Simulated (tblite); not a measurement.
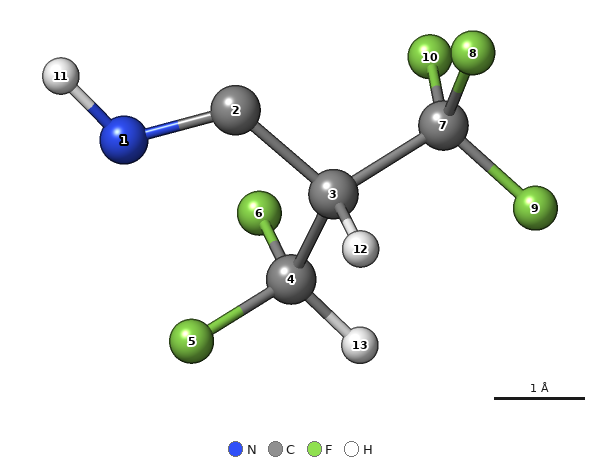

The starting structure (ball-and-stick view, seen at a tilt; atoms are numbered from 1 in the order of the input). Bond lengths as drawn: C–C 1.47 to 1.52 Å, C–F 1.37 to 1.40 Å, C–H 1.09 to 1.12 Å, C–N 1.30 Å and H–N 1.03 Å.

## Run report: C4H3F5N, geometry relaxation

The run: geometry relaxation of C4H3F5N, multiplicity 2. Method and program: GFN2-xTB geometry optimisation, gas phase (tblite 0.8.0).

It belongs to a series of runs on one base structure; here: H added to N.

### Input
```
{"job": {"kind": "relax", "xc": "GFN2-xTB", "basis": "xTB"}, "charge": 0, "multiplicity": 2}
N      1.999400     0.157200     1.005800
C      0.981000    -0.626100     0.794200
C     -0.308900    -0.079800     0.354700
C     -0.055200     1.228900    -0.381200
F      0.566900     2.102400     0.503300
F      0.773400     0.981800    -1.448500
C     -1.017000    -1.079800    -0.512400
F     -1.198500    -2.212000     0.289100
F     -2.275900    -0.569900    -0.770900
F     -0.356800    -1.417800    -1.658600
H      2.865400    -0.308500     1.320800
H     -0.998600     0.127000     1.216800
H     -0.979600     1.696900    -0.730900
```

The first line tells a small driver script what to run in tblite; the rest is the geometry in Å.

Run on 1 CPU thread, shared host.

Run as:
```bash
OMP_NUM_THREADS=1 python <driver script> task.json out
```

### The program's output
```
step      E/eV     max force
  0    -994.75018    5.041
  1    -994.94944    6.835
  2    -995.20265    1.208
  3    -995.25306    0.560
  4    -995.30493    0.433
  5    -995.31970    0.447
  6    -995.34908    0.275
  7    -995.35567    0.179
  8    -995.35953    0.156
  9    -995.36292    0.198
 10    -995.36783    0.242
 11    -995.37323    0.197
 12    -995.37950    0.230
 13    -995.38625    0.232
 14    -995.39255    0.189
 15    -995.39691    0.135
 16    -995.39956    0.133
 17    -995.40129    0.112
 18    -995.40260    0.088
 19    -995.40371    0.084
 20    -995.40476    0.085
 21    -995.40583    0.086
 22    -995.40680    0.068
 23    -995.40745    0.056
 24    -995.40782    0.042
 25    -995.40807    0.044
 26    -995.40834    0.042
 27    -995.40863    0.046
 28    -995.40892    0.043
 29    -995.40922    0.049
 30    -995.40954    0.054
 31    -995.40987    0.048
 32    -995.41016    0.036
 33    -995.41040    0.039
 34    -995.41061    0.037
 35    -995.41080    0.031
 36    -995.41097    0.033
 37    -995.41111    0.026
 38    -995.41124    0.032
 39    -995.41138    0.032
 40    -995.41158    0.037
 41    -995.41181    0.041
 42    -995.41209    0.050
 43    -995.41240    0.055
 44    -995.41274    0.050
 45    -995.41304    0.035
 46    -995.41321    0.023
 47    -995.41327    0.018
 48    -995.41331    0.017
 49    -995.41335    0.015
 50    -995.41341    0.020
 51    -995.41349    0.025
 52    -995.41357    0.020
 53    -995.41364    0.022
 54    -995.41368    0.021
 55    -995.41372    0.016
 56    -995.41375    0.022
 57    -995.41378    0.011
 58    -995.41379    0.007
```

### Trajectory as extended XYZ (Å, eV, eV/Å), 17 of the 59 frames kept, from step=0 to step=58
```
13
Properties=species:S:1:pos:R:3:forces:R:3 step=0 energy=-994.75018
N     1.9994    0.1572    1.0058   -2.5990  -3.8980  -0.2580
C     0.9810   -0.6261    0.7942    3.9110   2.9670   1.1450
C    -0.3089   -0.0798    0.3547   -0.1660   0.3730   0.5600
C    -0.0552    1.2289   -0.3812    0.8830   0.5950   0.1010
F     0.5669    2.1024    0.5033   -0.6580  -0.5440  -1.2600
F     0.7734    0.9818   -1.4485   -0.5450   0.6640   0.8340
C    -1.0170   -1.0798   -0.5124   -0.7580  -0.9350   0.3110
F    -1.1985   -2.2120    0.2891   -0.0060   1.0430  -1.6320
F    -2.2759   -0.5699   -0.7709    1.1990  -1.0220  -0.3890
F    -0.3568   -1.4178   -1.6586   -1.3410   0.2120   1.4540
H     2.8654   -0.3085    1.3208   -0.5240   0.5340  -0.2560
H    -0.9986    0.1270    1.2168    0.5780  -0.2070  -0.4120
H    -0.9796    1.6969   -0.7309    0.0250   0.2160  -0.1960
13
Properties=species:S:1:pos:R:3:forces:R:3 step=4 energy=-995.30493
N     1.9987    0.0882    1.0188    0.4110  -0.0290   0.1320
C     1.0067   -0.6052    0.8272   -0.1290  -0.2910   0.2000
C    -0.2946   -0.0658    0.3716   -0.0480   0.0220   0.1070
C    -0.0596    1.2424   -0.3801    0.0440   0.1100  -0.0800
F     0.5499    2.1070    0.4486   -0.0330   0.3310  -0.0810
F     0.7631    1.0247   -1.4224    0.0390   0.2010  -0.1000
C    -1.0262   -1.0812   -0.4734   -0.1450  -0.1590  -0.1710
F    -1.2120   -2.2030    0.2171   -0.1390  -0.3240   0.1070
F    -2.2420   -0.6227   -0.8068   -0.2140   0.0360  -0.1020
F    -0.4214   -1.4172   -1.6044    0.1410  -0.0210  -0.1790
H     2.8778   -0.2981    1.3198    0.1640  -0.0490   0.0530
H    -0.9675    0.1203    1.2124    0.1190   0.0770   0.2710
H    -0.9773    1.7112   -0.7461   -0.2100   0.0960  -0.1560
13
Properties=species:S:1:pos:R:3:forces:R:3 step=7 energy=-995.35567
N     2.0219    0.0562    1.0316    0.0040  -0.1300  -0.0290
C     1.0087   -0.6209    0.8635    0.0150   0.1030  -0.0130
C    -0.2912   -0.0648    0.3823   -0.0240  -0.0560  -0.0540
C    -0.0676    1.2593   -0.3887    0.0090   0.0280  -0.0100
F     0.5391    2.1507    0.4208   -0.1670   0.0650  -0.0080
F     0.7654    1.0635   -1.4279   -0.0580   0.0210  -0.0520
C    -1.0403   -1.0938   -0.4724    0.0040  -0.0650  -0.0680
F    -1.2347   -2.2345    0.2016   -0.0370   0.1380   0.0010
F    -2.2553   -0.6385   -0.8301    0.0280   0.0350   0.1270
F    -0.4263   -1.4203   -1.6063    0.1480   0.0230  -0.0040
H     2.9129   -0.3081    1.3309   -0.0300  -0.1020   0.0600
H    -0.9419    0.1285    1.2446    0.0960   0.0540   0.0360
H    -0.9952    1.7231   -0.7677    0.0150  -0.1130   0.0130
13
Properties=species:S:1:pos:R:3:forces:R:3 step=11 energy=-995.37323
N     2.0391    0.0262    1.0269    0.0560   0.0810  -0.0460
C     1.0049   -0.6184    0.8711    0.0670  -0.1290  -0.0270
C    -0.2853   -0.0643    0.3774    0.1180   0.1030   0.0540
C    -0.0748    1.2636   -0.3960   -0.0640  -0.0160  -0.0410
F     0.4941    2.1818    0.4098   -0.0290  -0.0420   0.0120
F     0.7542    1.0847   -1.4407    0.0340   0.0150   0.0300
C    -1.0357   -1.0947   -0.4782    0.0500   0.1380   0.1260
F    -1.2509   -2.2248    0.1977    0.0870  -0.0720   0.0340
F    -2.2527   -0.6350   -0.8169    0.0560   0.0790  -0.1290
F    -0.3995   -1.4163   -1.6040   -0.0940   0.0260   0.0830
H     2.9182   -0.3447    1.3532   -0.0780  -0.1340   0.0410
H    -0.9080    0.1426    1.2585   -0.0210  -0.0040  -0.0770
H    -1.0080    1.6998   -0.7764   -0.1810  -0.0450  -0.0620
13
Properties=species:S:1:pos:R:3:forces:R:3 step=14 energy=-995.39255
N     2.0682   -0.0085    1.0115    0.1100  -0.0360   0.0660
C     1.0151   -0.6261    0.8727    0.0830   0.0510  -0.0480
C    -0.2589   -0.0510    0.3772   -0.0770  -0.1020   0.0400
C    -0.0966    1.2677   -0.4120   -0.0240   0.0800  -0.0120
F     0.4222    2.2144    0.3953    0.0340   0.0000  -0.0350
F     0.7423    1.1159   -1.4516    0.0460   0.0460   0.0490
C    -1.0202   -1.0750   -0.4639   -0.0930  -0.1460  -0.0290
F    -1.2551   -2.2126    0.1966    0.1350   0.0070   0.1320
F    -2.2328   -0.6149   -0.8173    0.0450   0.1470  -0.1000
F    -0.3786   -1.4049   -1.5830   -0.0380   0.0220  -0.0420
H     2.9084   -0.4206    1.3910   -0.0050  -0.0490  -0.0360
H    -0.8653    0.1623    1.2624   -0.1340   0.0280   0.0650
H    -1.0531    1.6538   -0.7967   -0.0830  -0.0490  -0.0490
13
Properties=species:S:1:pos:R:3:forces:R:3 step=18 energy=-995.40260
N     2.0902   -0.0257    1.0133   -0.0270   0.0010   0.0460
C     1.0252   -0.6211    0.8650   -0.0130   0.0300   0.0030
C    -0.2554   -0.0499    0.3819    0.0240   0.0770  -0.0010
C    -0.1114    1.2724   -0.4181   -0.0030  -0.0160   0.0210
F     0.3918    2.2301    0.3840   -0.0430   0.0300   0.0010
F     0.7414    1.1362   -1.4485   -0.0050  -0.0080   0.0200
C    -1.0178   -1.0751   -0.4600    0.0560   0.0680  -0.0010
F    -1.2426   -2.2059    0.2129   -0.0290   0.0340  -0.0100
F    -2.2177   -0.5914   -0.8285   -0.0030  -0.0620   0.0200
F    -0.3753   -1.4009   -1.5802   -0.0160  -0.0580  -0.0100
H     2.9105   -0.4661    1.4033    0.0490  -0.0510  -0.0530
H    -0.8634    0.1721    1.2690   -0.0270  -0.0420  -0.0310
H    -1.0799    1.6260   -0.8117    0.0360  -0.0040  -0.0060
13
Properties=species:S:1:pos:R:3:forces:R:3 step=22 energy=-995.40680
N     2.1042   -0.0401    1.0283    0.0170   0.0280   0.0190
C     1.0292   -0.6121    0.8632    0.0120  -0.0490   0.0140
C    -0.2489   -0.0375    0.3838    0.0040  -0.0540  -0.0100
C    -0.1204    1.2781   -0.4189    0.0170   0.0540  -0.0170
F     0.3575    2.2531    0.3764   -0.0190   0.0400   0.0240
F     0.7403    1.1491   -1.4433    0.0380  -0.0130   0.0000
C    -1.0073   -1.0664   -0.4599   -0.0410  -0.0490   0.0020
F    -1.2415   -2.1907    0.2215    0.0210  -0.0050   0.0310
F    -2.2090   -0.5898   -0.8299   -0.0140   0.0160  -0.0050
F    -0.3730   -1.4108   -1.5792    0.0300   0.0130   0.0360
H     2.9214   -0.5093    1.3968   -0.0410  -0.0120  -0.0530
H    -0.8662    0.1700    1.2681   -0.0020  -0.0070  -0.0230
H    -1.0905    1.6070   -0.8245   -0.0220   0.0400  -0.0160
13
Properties=species:S:1:pos:R:3:forces:R:3 step=25 energy=-995.40807
N     2.1036   -0.0376    1.0350   -0.0310  -0.0140  -0.0150
C     1.0311   -0.6130    0.8629   -0.0220   0.0090  -0.0330
C    -0.2480   -0.0378    0.3832   -0.0170   0.0080  -0.0080
C    -0.1197    1.2827   -0.4188   -0.0080  -0.0250   0.0060
F     0.3521    2.2598    0.3786   -0.0150  -0.0050  -0.0130
F     0.7452    1.1482   -1.4399    0.0160   0.0320   0.0260
C    -1.0077   -1.0676   -0.4598    0.0060  -0.0030   0.0170
F    -1.2390   -2.1886    0.2274   -0.0040  -0.0180   0.0140
F    -2.2096   -0.5907   -0.8306    0.0120  -0.0070   0.0010
F    -0.3717   -1.4144   -1.5769    0.0150   0.0020   0.0180
H     2.9218   -0.5169    1.3854    0.0010  -0.0020  -0.0110
H    -0.8717    0.1659    1.2636    0.0160   0.0080   0.0040
H    -1.0908    1.6103   -0.8277    0.0290   0.0170  -0.0050
13
Properties=species:S:1:pos:R:3:forces:R:3 step=29 energy=-995.40922
N     2.1017   -0.0438    1.0366    0.0160  -0.0020  -0.0190
C     1.0285   -0.6141    0.8545    0.0120  -0.0150  -0.0090
C    -0.2491   -0.0351    0.3819   -0.0040   0.0150   0.0180
C    -0.1226    1.2851   -0.4199    0.0100   0.0320  -0.0060
F     0.3345    2.2693    0.3772    0.0040  -0.0150   0.0470
F     0.7542    1.1598   -1.4312    0.0160  -0.0040  -0.0020
C    -1.0063   -1.0694   -0.4549   -0.0020   0.0080  -0.0100
F    -1.2384   -2.1887    0.2361    0.0000   0.0210  -0.0090
F    -2.2058   -0.5930   -0.8318   -0.0170  -0.0290  -0.0110
F    -0.3636   -1.4174   -1.5677    0.0000  -0.0240  -0.0010
H     2.9202   -0.5325    1.3743   -0.0100   0.0080  -0.0040
H    -0.8684    0.1677    1.2639   -0.0120   0.0250   0.0360
H    -1.0893    1.6124   -0.8366   -0.0140  -0.0200  -0.0300
13
Properties=species:S:1:pos:R:3:forces:R:3 step=33 energy=-995.41040
N     2.1001   -0.0493    1.0320    0.0070   0.0070  -0.0200
C     1.0268   -0.6166    0.8422   -0.0080   0.0220   0.0270
C    -0.2529   -0.0291    0.3832   -0.0010  -0.0160  -0.0200
C    -0.1234    1.2915   -0.4202   -0.0020  -0.0220   0.0200
F     0.3186    2.2740    0.3877   -0.0100   0.0030   0.0110
F     0.7683    1.1712   -1.4197   -0.0010  -0.0030   0.0220
C    -1.0060   -1.0692   -0.4516   -0.0200  -0.0020  -0.0020
F    -1.2375   -2.1849    0.2450    0.0000   0.0040   0.0200
F    -2.2062   -0.6031   -0.8367   -0.0120   0.0000  -0.0280
F    -0.3555   -1.4260   -1.5579   -0.0100   0.0130   0.0020
H     2.9175   -0.5449    1.3602    0.0190   0.0000  -0.0010
H    -0.8674    0.1754    1.2706    0.0220   0.0040  -0.0320
H    -1.0868    1.6115   -0.8525    0.0170  -0.0100   0.0000
13
Properties=species:S:1:pos:R:3:forces:R:3 step=36 energy=-995.41097
N     2.0994   -0.0479    1.0263   -0.0020  -0.0130  -0.0220
C     1.0250   -0.6153    0.8413    0.0090   0.0090   0.0200
C    -0.2558   -0.0295    0.3816    0.0120   0.0140   0.0030
C    -0.1220    1.2918   -0.4171    0.0010  -0.0050  -0.0100
F     0.3156    2.2726    0.3963   -0.0270  -0.0150  -0.0120
F     0.7754    1.1728   -1.4114    0.0180   0.0050   0.0120
C    -1.0099   -1.0702   -0.4514    0.0140   0.0030   0.0030
F    -1.2373   -2.1833    0.2508   -0.0240  -0.0030   0.0040
F    -2.2099   -0.6093   -0.8432    0.0100   0.0020   0.0050
F    -0.3553   -1.4285   -1.5547   -0.0070  -0.0020  -0.0120
H     2.9183   -0.5436    1.3525   -0.0030   0.0110  -0.0030
H    -0.8665    0.1789    1.2693   -0.0090  -0.0060  -0.0050
H    -1.0813    1.6121   -0.8581    0.0070   0.0010   0.0180
13
Properties=species:S:1:pos:R:3:forces:R:3 step=40 energy=-995.41158
N     2.1067   -0.0569    1.0138    0.0070   0.0100  -0.0200
C     1.0245   -0.6135    0.8441   -0.0120  -0.0140   0.0070
C    -0.2537   -0.0261    0.3810   -0.0120  -0.0250   0.0070
C    -0.1242    1.2935   -0.4188    0.0070   0.0010   0.0070
F     0.2882    2.2793    0.4009    0.0110   0.0230   0.0130
F     0.7887    1.1853   -1.3993    0.0090   0.0070  -0.0030
C    -1.0085   -1.0695   -0.4486   -0.0050  -0.0080  -0.0010
F    -1.2430   -2.1775    0.2601    0.0060   0.0000  -0.0160
F    -2.2068   -0.6117   -0.8490    0.0100   0.0310   0.0180
F    -0.3515   -1.4330   -1.5492    0.0010  -0.0190   0.0110
H     2.9194   -0.5582    1.3461    0.0100   0.0090   0.0000
H    -0.8624    0.1849    1.2692   -0.0250  -0.0080   0.0010
H    -1.0818    1.6040   -0.8680   -0.0080  -0.0070  -0.0240
13
Properties=species:S:1:pos:R:3:forces:R:3 step=44 energy=-995.41274
N     2.1079   -0.0554    0.9819   -0.0290  -0.0340  -0.0030
C     1.0195   -0.6130    0.8568    0.0110   0.0230   0.0070
C    -0.2580   -0.0303    0.3825    0.0120   0.0280  -0.0060
C    -0.1174    1.2922   -0.4150   -0.0140   0.0110   0.0230
F     0.2746    2.2770    0.4180    0.0060  -0.0020  -0.0070
F     0.8165    1.1931   -1.3771   -0.0390  -0.0040   0.0220
C    -1.0108   -1.0740   -0.4474    0.0010   0.0130   0.0070
F    -1.2532   -2.1761    0.2667   -0.0030  -0.0240  -0.0120
F    -2.2051   -0.6091   -0.8514   -0.0050   0.0210   0.0030
F    -0.3554   -1.4480   -1.5452    0.0140   0.0000   0.0190
H     2.9235   -0.5429    1.3280    0.0000   0.0110  -0.0110
H    -0.8776    0.1838    1.2639    0.0140  -0.0150  -0.0180
H    -1.0689    1.6032   -0.8794    0.0320  -0.0290  -0.0250
13
Properties=species:S:1:pos:R:3:forces:R:3 step=47 energy=-995.41327
N     2.1122   -0.0638    0.9679   -0.0060  -0.0020   0.0000
C     1.0175   -0.6119    0.8613    0.0080   0.0000   0.0060
C    -0.2570   -0.0281    0.3830   -0.0020  -0.0020   0.0100
C    -0.1190    1.2949   -0.4130    0.0010   0.0000  -0.0050
F     0.2552    2.2843    0.4226   -0.0080  -0.0080  -0.0080
F     0.8257    1.2036   -1.3645   -0.0010  -0.0100   0.0010
C    -1.0099   -1.0735   -0.4444    0.0020   0.0010   0.0000
F    -1.2580   -2.1743    0.2705   -0.0060   0.0070  -0.0010
F    -2.2013   -0.6042   -0.8527    0.0040   0.0000  -0.0060
F    -0.3514   -1.4551   -1.5376    0.0070   0.0170  -0.0020
H     2.9258   -0.5498    1.3201    0.0010   0.0010  -0.0110
H    -0.8783    0.1849    1.2622   -0.0030  -0.0010   0.0160
H    -1.0658    1.5936   -0.8931    0.0030  -0.0020  -0.0020
13
Properties=species:S:1:pos:R:3:forces:R:3 step=51 energy=-995.41349
N     2.1155   -0.0701    0.9568    0.0140   0.0150   0.0010
C     1.0165   -0.6116    0.8658   -0.0240  -0.0070  -0.0030
C    -0.2574   -0.0268    0.3866   -0.0070   0.0020   0.0020
C    -0.1203    1.2952   -0.4130   -0.0060  -0.0170   0.0090
F     0.2353    2.2886    0.4250    0.0090   0.0180   0.0050
F     0.8353    1.2095   -1.3535    0.0100  -0.0150  -0.0010
C    -1.0089   -1.0723   -0.4417   -0.0030   0.0080   0.0030
F    -1.2635   -2.1702    0.2749    0.0050  -0.0070  -0.0100
F    -2.1974   -0.6023   -0.8572   -0.0010   0.0060  -0.0040
F    -0.3456   -1.4553   -1.5317    0.0050   0.0030   0.0090
H     2.9282   -0.5568    1.3094    0.0070  -0.0010  -0.0060
H    -0.8789    0.1867    1.2661    0.0020   0.0010  -0.0030
H    -1.0630    1.5858   -0.9051   -0.0110  -0.0050  -0.0020
13
Properties=species:S:1:pos:R:3:forces:R:3 step=54 energy=-995.41368
N     2.1129   -0.0666    0.9564   -0.0070  -0.0090  -0.0020
C     1.0152   -0.6123    0.8692    0.0090   0.0130  -0.0050
C    -0.2597   -0.0280    0.3906   -0.0010   0.0090  -0.0030
C    -0.1198    1.2917   -0.4113    0.0040   0.0140  -0.0020
F     0.2408    2.2867    0.4235    0.0010   0.0020  -0.0090
F     0.8344    1.2002   -1.3536    0.0050  -0.0120   0.0160
C    -1.0095   -1.0707   -0.4416    0.0000  -0.0050  -0.0010
F    -1.2644   -2.1715    0.2701   -0.0040  -0.0080  -0.0090
F    -2.1972   -0.5991   -0.8582    0.0010  -0.0030   0.0010
F    -0.3434   -1.4491   -1.5314    0.0020  -0.0030   0.0010
H     2.9298   -0.5498    1.3043   -0.0030   0.0010  -0.0020
H    -0.8822    0.1840    1.2694    0.0010   0.0100  -0.0020
H    -1.0612    1.5851   -0.9053   -0.0070  -0.0080   0.0160
13
Properties=species:S:1:pos:R:3:forces:R:3 step=58 energy=-995.41379
N     2.1127   -0.0666    0.9540   -0.0020   0.0020  -0.0030
C     1.0144   -0.6113    0.8702    0.0040  -0.0010   0.0020
C    -0.2608   -0.0273    0.3923    0.0000  -0.0050   0.0040
C    -0.1197    1.2915   -0.4106    0.0000  -0.0050   0.0050
F     0.2399    2.2881    0.4223    0.0010   0.0040  -0.0030
F     0.8368    1.1960   -1.3499   -0.0040   0.0030   0.0000
C    -1.0095   -1.0703   -0.4412    0.0000   0.0000  -0.0010
F    -1.2662   -2.1727    0.2675    0.0020   0.0010  -0.0010
F    -2.1965   -0.5982   -0.8593    0.0000  -0.0020  -0.0010
F    -0.3412   -1.4474   -1.5303    0.0010  -0.0010  -0.0010
H     2.9305   -0.5489    1.3009   -0.0030  -0.0030  -0.0010
H    -0.8830    0.1855    1.2709   -0.0030   0.0050   0.0000
H    -1.0618    1.5823   -0.9046    0.0040   0.0020   0.0010
```

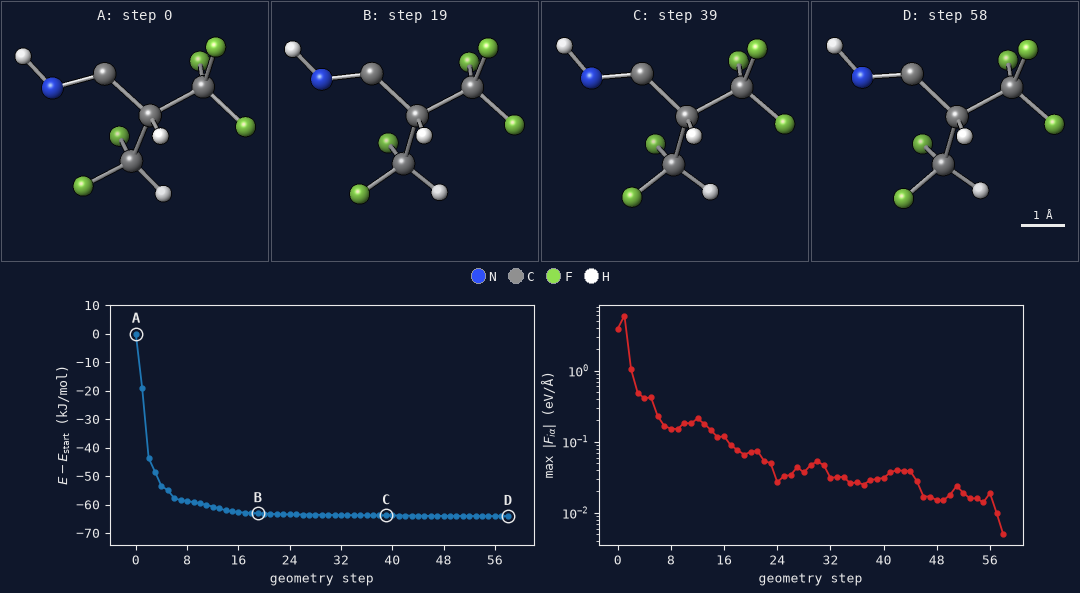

Frames of the relaxation (ball-and-stick view, seen at a tilt) above the curves, on which the letters mark them (steps are counted from 0).

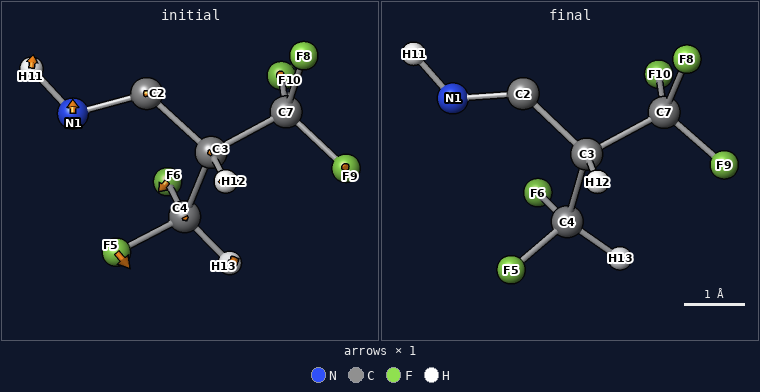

Before (left) and after (right) the relaxation, at one scale (ball-and-stick view, seen at a tilt). The orange arrows give the displacements, at true length. The largest move after the best rigid fit is that of F5, 0.38 Å. By element the largest moves are F 0.38 Å, N 0.26 Å, H 0.25 Å, C 0.10 Å. Among the contacts that change: N1–C2 1.302 → 1.229 Å, C7–F8 1.399 → 1.335 Å, C4–F5 1.390 → 1.348 Å, C7–F9 1.383 → 1.344 Å. Among the angles that change: N1–C2–C3 120.8° → 128.1°, C2–N1–H11 115.7° → 122.3°, C2–C3–C4 108.5° → 115.1°. After 58 geometry steps the energy has fallen by 64.0 kJ/mol. The largest force component goes from 3.9 to 0.005 eV/Å. (Atoms are counted from 1 in the order of the input.)

### Summary

- outcome: converged
- total energy: −995.4138 eV
- peak memory: 0.18 GiB

Timing: the GFN2-xTB geometry optimisation behind this (13 atoms in its input) took 0.28 s on one thread of Arm Neoverse V2. The machine was shared with other jobs.
